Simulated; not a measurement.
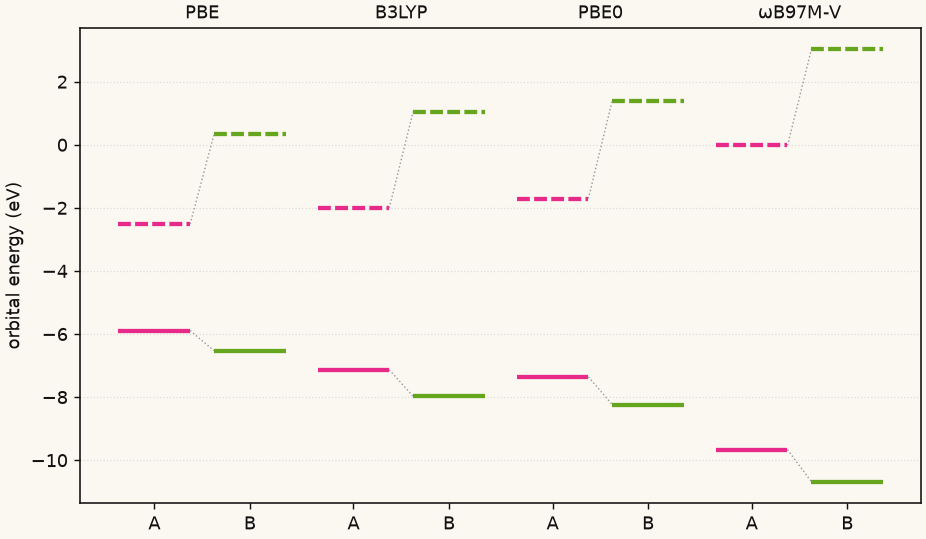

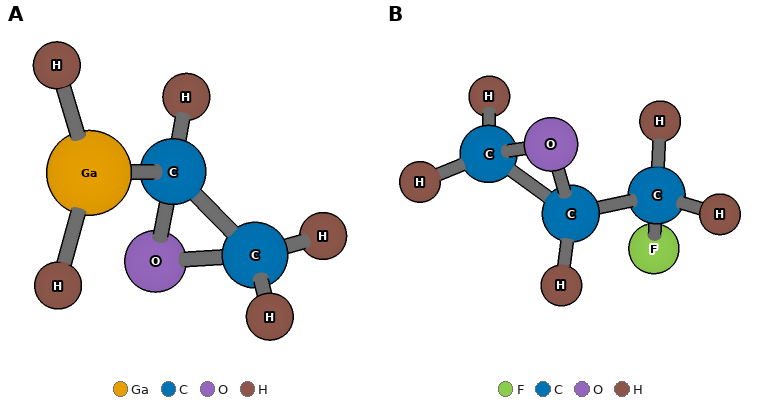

One change: A, C₂H₅GaO (SMILES [GaH2][C@H]1CO1), becomes B, C₃H₅FO (SMILES FC[C@@H]1CO1). GaH₂ on C is replaced by CH₂F (bound through C). HOMO (solid) and LUMO (dashed) computed in def2-TZVPP at PBE0-D4/def2-TZVP geometries, both minima by their frequencies, gas phase. Empty levels above zero depend strongly on the basis.

What does the change do to HOMO and LUMO?

Answer. PBE: the HOMO falls by 0.64 eV, the LUMO rises by 2.84 eV, and the separation goes from 3.38 to 6.86 eV. B3LYP: the HOMO falls by 0.85 eV, the LUMO rises by 3.06 eV, and the separation goes from 5.13 to 9.03 eV. PBE0: the HOMO falls by 0.88 eV, the LUMO rises by 3.11 eV, and the separation goes from 5.65 to 9.64 eV. ωB97M-V: the HOMO falls by 1.02 eV, the LUMO rises by 3.04 eV, and the separation goes from 9.64 to 13.70 eV.

Do the functionals agree on the effect?

Answer. They agree on the direction for both levels; the HOMO shift lies between −1.02 and −0.64 eV and the LUMO shift between 2.84 and 3.11 eV, while the separations themselves differ by up to 6.8 eV between functionals.

Note: one conformer of each flexible molecule.
